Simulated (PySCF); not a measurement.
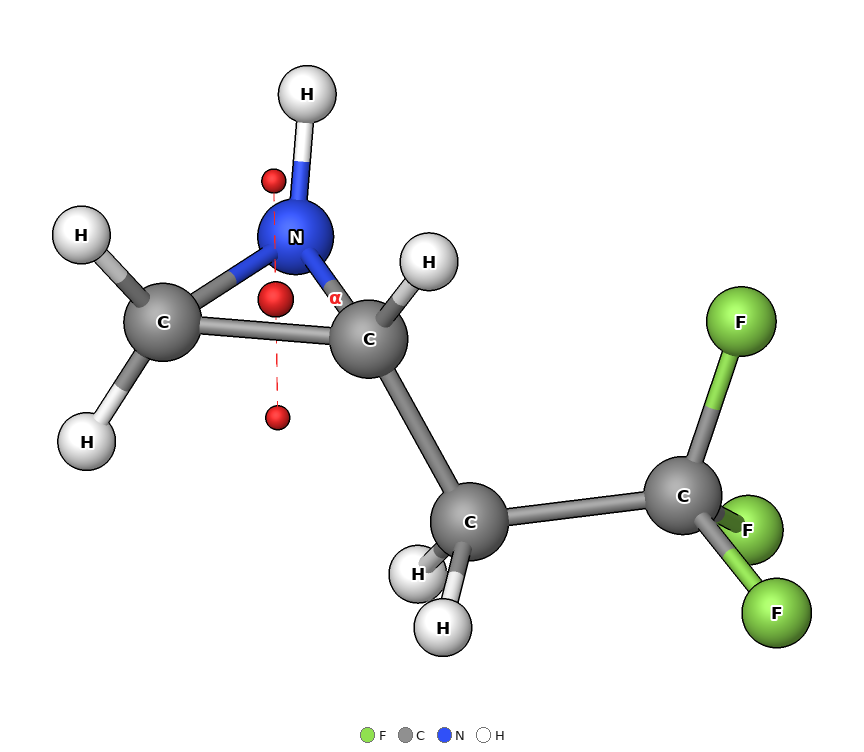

The small points mark where nucleus-independent chemical shifts (NICS) were computed: at the centre of each lettered ring and 1 Å above and below it. Geometry: an image of a reaction path computed with GFN2-xTB, not a minimum. Properties computed with GIAO PBE0/pcSseg-1 NMR shielding, non-relativistic, gas phase (PySCF 2.14.0).

Give NICS(0), NICS(1) and the out-of-plane component NICS(1)zz for each ring (means of the two sides).

```
ring  members  NICS(0)  NICS(1)  NICS(1)zz
   α      C2N    −46.4     −7.3      −22.8
```

Values in ppm.

Run time: the PBE0/pcSseg-1 NMR shielding run behind this (14 atoms in its input) took 15 s of wall time on one thread of Arm Neoverse V1, with a peak memory of 0.77 GiB. The host was shared with other jobs.
